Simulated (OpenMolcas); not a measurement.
**A workflow on Si2H6 (disilane)**

Aim: the energy (HF/ANO-RCC-MB), then a single-point energy (CASSCF(2,2)/ANO-RCC-VDZP), then the energy along one coordinate (CASPT2(2,2)/ANO-RCC-VDZP), then the energy along one coordinate (SC-NEVPT2(2,2)/ANO-RCC-VDZP), then an energy scan (MC-PDFT[tPBE](2,2)/ANO-RCC-VDZP) of Si2H6 (disilane). 

Program for the calculation: OpenMolcas 26.06.

## Step 1: The system as given

Si2H6: 8 atoms, total charge 0, spin state singlet. As SMILES, `[SiH3][SiH3]`. The shape is that of a PBE0-D4/def2-TZVP optimisation.

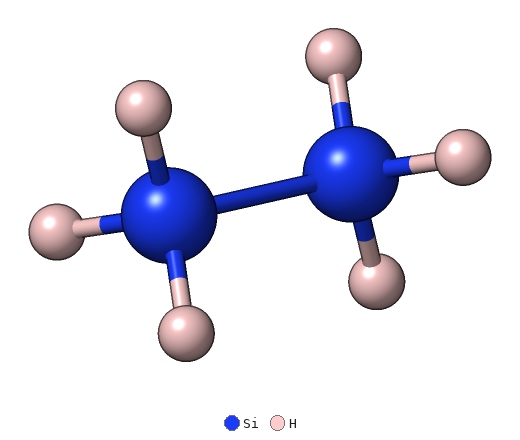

Viewed from a chosen angle; silicon blue, hydrogen pink.

## Step 2: The energy at HF/ANO-RCC-MB (DKH2) (run 1)

Input file geom.xyz:

```xyz
8

Si    -0.340500     0.490200    -1.004900
Si     0.363500    -0.504400     0.991000
H      0.833900     0.948200    -1.794900
H     -1.112900    -0.483900    -1.821900
H     -1.208000     1.664100    -0.717900
H      1.139000     0.468600     1.806300
H      1.228100    -1.680500     0.704000
H     -0.811000    -0.959200     1.782600
```

Input file step1.inp:

```
&GATEWAY
Coord=geom.xyz
Basis=ANO-RCC-MB
Group=NoSym
&SEWARD
&SCF
PrOrbitals=0
&LOCALISATION
Occupied
Freeze
Pipek-Mezey
&LOCALISATION
FileOrb=$Project.LocOrb
Virtual
Pipek-Mezey
```

Command:

```sh
$ export MOLCAS_MEM=1860
$ pymolcas step1.inp > step1.log
```

Log, cut to the lines that bear on the results:

```text
--- Start Module: gateway ---
[...]
--- Stop Module: gateway /rc=_RC_ALL_IS_WELL_ ---
[...]
      Basis functions           24
[...]
       Convergence after   7 Iterations
[...]
::    Total SCF energy                               -582.4026315336
[...]
      Total spin, S                                     0.0000000000
[...]
      Total electronic charge=   34.000000
      Total            charge=   -0.000000
[...]
      Dipole Moment (debye):
      Origin of the operator (angstrom)=    0.0115   -0.0071   -0.0070
                   X= -1.5135E-05               Y=  3.1563E-05               Z= -2.0868E-06           Total=  3.5067E-05
      Quadrupole Moment (debye*angstrom):
[...]
--- Start Module: localisation ---
[...]
--- Stop Module: localisation /rc=_RC_ALL_IS_WELL_ ---
--- Start Module: localisation ---
[...]
--- Stop Module: localisation /rc=_RC_ALL_IS_WELL_ ---
[...]
```

It took 1.6 s on 1 thread of Intel Xeon 6975P-C (Granite Rapids), shared host; peak memory 0.41 GiB.

## Step 3: The energy at CASSCF(2,2)/ANO-RCC-VDZP (DKH2) (run 2)

geom.xyz is that of step 2.

Input file step2.inp:

```
&GATEWAY
Coord = geom.xyz
Basis = ANO-RCC-MB
Group = NoSym
&SEWARD
&RASSCF
FileOrb = $CurrDir/step1.LocOrb
Spin = 1
Nactel = 2 0 0
Inactive = 16
Ras2 = 2
OrbListing = Nothing
>>> COPY $Project.RunFile RUNFIL1
>>> COPY $Project.RasOrb INPORB
&GATEWAY
Coord = geom.xyz
Basis = ANO-RCC-VDZP
Group = NoSym
&SEWARD
>>> COPY $Project.RunFile RUNFIL2
&EXPBAS
&RASSCF
FileOrb = $Project.ExpOrb
Spin = 1
Nactel = 2 0 0
Inactive = 16
Ras2 = 2
OrbListing = Nothing
```

Command:

```sh
$ export MOLCAS_MEM=1860
$ pymolcas step2.inp > step2.log
```

Log, cut to the lines that bear on the results:

```text
--- Start Module: gateway ---
[...]
      Basis functions           24
[...]
      Number of active orbitals                  2
[...]
      Spin quantum number                      0.0
[...]
      Active orbitals                            2
[...]
      Number of CSFs                             3
[...]
      Number of root(s) required                 1
[...]
      Convergence after  9 iterations
[...]
      printout of CI-coefficients larger than  0.05 for root  1
      energy=    -582.409732
      conf/sym  11     Coeff  Weight
             1  20   0.99551 0.99105
             3  02  -0.09461 0.00895
      Natural orbitals and occupation numbers for root  1
      sym 1:   1.982096   0.017904
      ************************************************************************************************************************
      *                                                    Final results                                                     *
[...]
::    RASSCF root number  1 Total energy:   -582.40973243
[...]
      Basis functions           66
[...]
      Convergence after 11 iterations
[...]
::    RASSCF root number  1 Total energy:   -582.58361054
[...]
      Total electronic charge=   34.000000
      Total            charge=   -0.000000
[...]
```

It took 6.9 s on 1 thread of Intel Xeon 6975P-C (Granite Rapids), shared host; peak memory 0.42 GiB.

## Step 4: An energy scan at CASPT2(2,2)/ANO-RCC-VDZP (DKH2, ipea shift 0.25 Eh, pt2 variant SS) (run 3)

Input file step3.inp:

```
* H6Si2 CASPT2
>>> COPY $CurrDir/step2.RasOrb $Project.RasOrb
>>> ForEach K in (1, 2, 3, 4, 5, 6, 7, 8, 9)

&GATEWAY
 Coord = $CurrDir/point$K.xyz
 Basis = ANO-RCC-VDZP
 Group = NoSym

&SEWARD

&RASSCF
 FileOrb = $Project.RasOrb
 Spin = 1
 Nactel = 2 0 0
 Inactive = 16
 Ras2 = 2
 OrbListing = Nothing

&CASPT2
 Imaginary = 0.2
 Frozen = 10
>>> EndDo
```

Command:

```sh
$ export MOLCAS_MEM=1860
$ pymolcas step3.inp > step3.log
```

Log:

```text
--- Start Module: gateway ---

                                              &GATEWAY

                       available to each process: 1.9 GB of memory, 1 thread

++    Symmetry information:
      ---------------------

                    Character Table for C1

                             E
                    a        1  x, y, xy, Rz, z, xz, Ry, yz, Rx, I
--

++    Basis set information:
      ----------------------

      Basis set label: SI.ANO-RCC...4S3P1D.

      Electronic valence basis set:
      ------------------
      Associated Effective Charge  14.000000 au
      Associated Actual Charge     14.000000 au
      Nuclear Model: Point charge

      Shell  nPrim  nBasis  Cartesian Spherical Contaminant
         s      17       4        X
         p      12       3        X
         d       5       1                 X

      Basis set label: H.ANO-RCC...2S1P.

      Electronic valence basis set:
      ------------------
      Associated Effective Charge   1.000000 au
      Associated Actual Charge      1.000000 au
      Nuclear Model: Point charge

      Shell  nPrim  nBasis  Cartesian Spherical Contaminant
         s       8       2        X
         p       4       1        X
--

++    Molecular structure info:
      -------------------------

                    ************************************************
                    **** Cartesian Coordinates / bohr, angstrom ****
                    ************************************************

     Center  Label                x              y              z                     x              y              z
        1      SI1             -0.510627       0.738692      -1.522416             -0.270212       0.390899      -0.805628
        2      SI2              0.686915      -0.953178       1.872719              0.363500      -0.504400       0.991000
        3      H3               1.708668       1.604187      -3.015300              0.904188       0.848899      -1.595628
[... 4 lines of this table left out ...]
        8      H8              -1.532568      -1.812625       3.368626             -0.811000      -0.959200       1.782600

                    ***************************************
                    *    InterNuclear Distances / bohr    *
                    ***************************************

               1 SI1           2 SI2           3 H3            4 H4            5 H5            6 H6
    1 SI1      0.000000
    2 SI2      3.977873        0.000000
    3 H3       2.811236        5.610420        0.000000
    4 H4       2.811162        5.610422        4.567382        0.000000
    5 H5       2.811165        5.610354        4.567432        4.567419        0.000000
    6 H6       5.610318        2.811086        6.483958        7.933084        6.488770        0.000000
    7 H7       5.610485        2.811258        6.488965        6.484101        7.933216        4.567369
    8 H8       5.610337        2.811138        7.933141        6.488836        6.483981        4.567384

               7 H7            8 H8
    7 H7       0.000000
    8 H8       4.567347        0.000000

                    *******************************************
                    *    InterNuclear Distances / angstrom    *
                    *******************************************

               1 SI1           2 SI2           3 H3            4 H4            5 H5            6 H6
    1 SI1      0.000000
    2 SI2      2.105000        0.000000
    3 H3       1.487642        2.968907        0.000000
    4 H4       1.487603        2.968908        2.416955        0.000000
    5 H5       1.487604        2.968872        2.416981        2.416974        0.000000
    6 H6       2.968852        1.487563        3.431163        4.198007        3.433709        0.000000
    7 H7       2.968941        1.487654        3.433812        3.431238        4.198077        2.416947
    8 H8       2.968862        1.487590        4.198037        3.433744        3.431175        2.416956

               7 H7            8 H8
    7 H7       0.000000
    8 H8       2.416936        0.000000

                    **************************************
                    *    Valence Bond Angles / degree    *
                    **************************************
                          Atom centers                 Phi
                      3 H3       1 SI1      4 H4       108.65
                      3 H3       1 SI1      5 H5       108.65
                      4 H4       1 SI1      5 H5       108.66
                      6 H6       2 SI2      7 H7       108.65
                      6 H6       2 SI2      8 H8       108.66
                      7 H7       2 SI2      8 H8       108.65
--

            Nuclear Potential Energy             96.74237137 au

--- Stop Module: gateway /rc=_RC_ALL_IS_WELL_ ---

--- Start Module: seward ---

                                              &SEWARD

                       available to each process: 1.9 GB of memory, 1 thread

               SEWARD will generate:
                  Multipole Moment integrals up to order  2
                  Kinetic Energy integrals
                  Nuclear Attraction integrals (point charge)
[... 126 lines left out ...]
      Convergence after  9 iterations
[... 12 lines left out ...]
      conf/sym  11     Coeff  Weight
[... 14 lines left out ...]
      RASSCF energy for state  1                   -582.56202104
[... 42 lines left out ...]
      Dipole Moment (debye):
[... 110 lines left out ...]
      Imaginary shift                            0.20
[... 50 lines left out ...]
      Total energy:            -582.7677623693
[... 269 lines left out ...]
                                         RASSCF iterations: Energy and convergence statistics
[... 21 lines left out ...]
      energy=    -582.583599
[... 11 lines left out ...]
++    Final optimization conditions:
[... 17 lines left out ...]
      Von Neumann Entropy (Root   1) =  0.06440
[... 97 lines left out ...]
 ###    WARNING: User changed nr of frozen orbitals.                         ###
[... 88 lines left out ...]
      Reference energy:        -582.5835994553
[... 204 lines left out ...]
      Nuclear repulsion energy =   85.80989285
[... 89 lines left out ...]
      printout of CI-coefficients larger than  0.05 for root  1
[... 9 lines left out ...]
      *                                                    Final results                                                     *
[... 19 lines left out ...]
::    RASSCF root number  1 Total energy:   -582.57972131
[... 86 lines left out ...]
      Spin density orbitals for root   1 are written to the SPDORB.1 file
[... 98 lines left out ...]
  FINAL CASPT2 RESULT:
[... 29 lines left out ...]
::    CASPT2 Root  1     Total energy:   -582.77918835
[... 263 lines left out ...]
      Note: transformation to natural orbitals
[... 8 lines left out ...]
      Natural orbitals and occupation numbers for root  1
[... 20 lines left out ...]
      Final state energy(ies):
[... 88 lines left out ...]
      Natural orbitals for root   1 are written to the RASORB.1 file
[... 72 lines left out ...]
 Compute H0 matrices for state    1
[... 33 lines left out ...]
      Reference weight:           0.91595
[... 275 lines left out ...]
      Convergence after 10 iterations
[... 12 lines left out ...]
      conf/sym  11     Coeff  Weight
[... 14 lines left out ...]
      RASSCF energy for state  1                   -582.52293718
[... 42 lines left out ...]
      Dipole Moment (debye):
[... 108 lines left out ...]
      Imaginary shift                            0.20
[... 48 lines left out ...]
      Total energy:            -582.7168287606
[... 265 lines left out ...]
                                         RASSCF iterations: Energy and convergence statistics
[... 21 lines left out ...]
      energy=    -582.495790
[... 11 lines left out ...]
++    Final optimization conditions:
[... 17 lines left out ...]
      Von Neumann Entropy (Root   1) =  0.70278
[... 95 lines left out ...]
 ###    WARNING: User changed nr of frozen orbitals.                         ###
[... 86 lines left out ...]
      Reference energy:        -582.4957896140
[... 200 lines left out ...]
      Nuclear repulsion energy =   62.42818771
[... 89 lines left out ...]
      printout of CI-coefficients larger than  0.05 for root  1
[... 9 lines left out ...]
      *                                                    Final results                                                     *
[... 19 lines left out ...]
::    RASSCF root number  1 Total energy:   -582.48377847
[... 84 lines left out ...]
      Spin density orbitals for root   1 are written to the SPDORB.1 file
[... 95 lines left out ...]
  FINAL CASPT2 RESULT:
[... 27 lines left out ...]
::    CASPT2 Root  1     Total energy:   -582.67344478
[... 263 lines left out ...]
      Note: transformation to natural orbitals
[... 8 lines left out ...]
      Natural orbitals and occupation numbers for root  1
[... 20 lines left out ...]
      Final state energy(ies):
[... 86 lines left out ...]
      Natural orbitals for root   1 are written to the RASORB.1 file
[... 72 lines left out ...]
 Compute H0 matrices for state    1
[... 31 lines left out ...]
      Reference weight:           0.91854
[... 275 lines left out ...]
      Convergence after  5 iterations
[... 12 lines left out ...]
      conf/sym  11     Coeff  Weight
[... 14 lines left out ...]
      RASSCF energy for state  1                   -582.48055063
[... 42 lines left out ...]
      Dipole Moment (debye):
[... 17 lines left out ...]
++    Static properties:
      ------------------

      LoProp Charges per center

                   SI1      SI2      H3       H4       H5       H6       H7       H8
      Nuclear     14.0000  14.0000   1.0000   1.0000   1.0000   1.0000   1.0000   1.0000
      Electronic -13.6678 -13.6678  -1.1107  -1.1107  -1.1107  -1.1107  -1.1107  -1.1107

      Total        0.3322   0.3322  -0.1107  -0.1107  -0.1107  -0.1107  -0.1107  -0.1107
--

      Natural Bond Order analysis for root number:  1

++    Natural Bond Order analysis
      ---------------------------
      Based on LoProp computed density
      -------------------------------------------------------------------------------------
      Atom A       Atom B       Bond Order
      -------------------------------------------------------------------------------------
      NBO located      1.003 non-bonded electrons on atom SI1
      NBO located      0.999 non-bonded electrons on atom SI1
      NBO located      1.000 non-bonded electrons on atom SI1
      NBO located      1.000 non-bonded electrons on atom SI1
      NBO located      1.000 non-bonded electrons on atom SI1
      NBO located      1.003 non-bonded electrons on atom SI2
      NBO located      0.999 non-bonded electrons on atom SI2
      NBO located      1.000 non-bonded electrons on atom SI2
      NBO located      1.000 non-bonded electrons on atom SI2
      NBO located      1.000 non-bonded electrons on atom SI2
      The remaining    9.405 electrons are to be considered as diffuse
--

--

      Average orbitals are written to the RASORB file
      Natural orbitals for root   1 are written to the RASORB.1 file
      Spin density orbitals for root   1 are written to the SPDORB.1 file

--- Stop Module: rasscf /rc=_RC_ALL_IS_WELL_ ---
--- Module rasscf spent 1 second ---

--- Start Module: caspt2 ---

                                              &CASPT2

                       available to each process: 1.9 GB of memory, 1 thread

 ###############################################################################
 ###    WARNING: User changed nr of frozen orbitals.                         ###
 ###############################################################################

++    Wave function specifications:
      -----------------------------

      Number of closed shell electrons          12
      Number of electrons in active shells       2
      Max number of holes in RAS1 space          0
      Max number of electrons in RAS3 space      0
      Number of inactive orbitals                6
      Number of active orbitals                  2
      Number of secondary orbitals              48
      Spin quantum number                      0.0
      State symmetry                             1
      Number of CSFs                             3
      Number of CASSCF root(s) available         1
      CASPT2 state passed to geometry opt.       1
      A file JOBMIX will be created
      This is a CASSCF or RASSCF reference function
--

++    Orbital specifications:
      -----------------------

      Symmetry species                           1
                                                 a
      Frozen orbitals                           10
      Inactive orbitals                          6
      Active orbitals                            2
      Secondary orbitals                        48
      Deleted orbitals                           0
      Number of basis functions                 66
--

++    CASPT2 specifications:
      ----------------------

      Type of calculation                        SS-CASPT2
      Fock operator                              state-specific
      IPEA shift                                 0.25
      Real shift                                 0.00
      Imaginary shift                            0.20
      The input orbitals will be transformed to quasi-canonical
--

--------------------------------------------------------------------------------
 Estimated memory requirements:
  POLY3 :                   250070
  RHS:                      284499
  SIGMA :                   306448
  PRPCTL:                        0
 Available workspace:    232488426

++ CASPT2 computation for group   1

********************************************************************************
 Multi-State initialization phase begins for group   1
--------------------------------------------------------------------------------
********************************************************************************
 Compute H0 matrices for state    1
--------------------------------------------------------------------------------
--------------------------------------------------------------------------------
 H0 matrices have been computed.

********************************************************************************
  CASPT2 EQUATION SOLUTION
--------------------------------------------------------------------------------

  Total nr of CASPT2 parameters:
   Before reduction:       80190
   After  reduction:       75183

 Variance of |WF0>:       0.4517472957

 The contributions to the second order correlation energy in atomic units.
-----------------------------------------------------------------------------------------------------------------------------
  IT.      VJTU        VJTI        ATVX        AIVX        VJAI        BVAT        BJAT        BJAI        TOTAL       RNORM
-----------------------------------------------------------------------------------------------------------------------------
   1    -0.000000   -0.000001   -0.000000   -0.004566   -0.007516   -0.000010   -0.030731   -0.143770   -0.186593    0.000944
   2    -0.000000   -0.000001   -0.000000   -0.004604   -0.007519   -0.000010   -0.030746   -0.143781   -0.186660    0.000091
   3    -0.000000   -0.000001   -0.000000   -0.004605   -0.007519   -0.000010   -0.030745   -0.143780   -0.186659    0.000006
-----------------------------------------------------------------------------------------------------------------------------

  FINAL CASPT2 RESULT:

      Reference energy:        -582.4805506346
      E2 (Non-variational):      -0.1866584209
      Shift correction:          -0.0019106744
      E2 (Variational):          -0.1885690953
      Total energy:            -582.6691197299
      Residual norm:              0.0000003006
      Reference weight:           0.91869

      Contributions to the CASPT2 correlation energy
      Active & Virtual Only:         -0.0000096315
      One Inactive Excited:          -0.0353494197
      Two Inactive Excited:          -0.1512993698

++ Denominators, etc.
--------------------------------------------------------------------------------------------------------------
 Report on small energy denominators, large coefficients, and large energy contributions.
CASE  SYMM ACTIVE-MIX  NON-ACTIVE INDICES          DENOMINATOR     RHS VALUE       COEFFICIENT     CONTRIBUTION
AIVX     1  Mu1.0004  In1.012 Se1.029               1.17682103      0.03952426     -0.03294155     -0.00130199
AIVX     1  Mu1.0004  In1.011 Se1.030               1.17737957     -0.03996125      0.03326640     -0.00132937
--

   (Skipping property calculation,
    use PROP keyword to activate)
--

  Total CASPT2 energies:
::    CASPT2 Root  1     Total energy:   -582.66911973

  A NEW JOBIPH FILE NAMED 'JOBMIX' IS PREPARED.
********************************************************************************
--- Stop Module: caspt2 /rc=_RC_ALL_IS_WELL_ ---

>>> END FOREACH

.##################.
.# Happy landing! #.
.##################.

    Timing: Wall=46.51 User=37.93 System=7.21
```

Wall time 47 s (1 thread of Intel Xeon 6975P-C (Granite Rapids), shared host); peak memory 0.42 GiB.

The scan, from its lowest point:

| Si2–Si1 (Å) | energy (kJ/mol) |
| --- | --- |
| 2.105 | 47.2 |
| 2.338 | 0.0 |
| 2.572 | 17.2 |
| 2.923 | 85.6 |
| 3.391 | 180.9 |
| 3.975 | 258.5 |
| 4.677 | 294.8 |
| 5.612 | 304.7 |
| 7.015 | 306.2 |

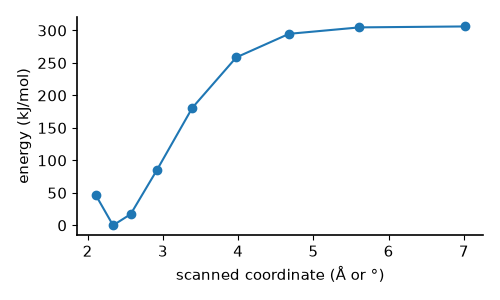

Energy along the scan.

[end of part 1 of 3]
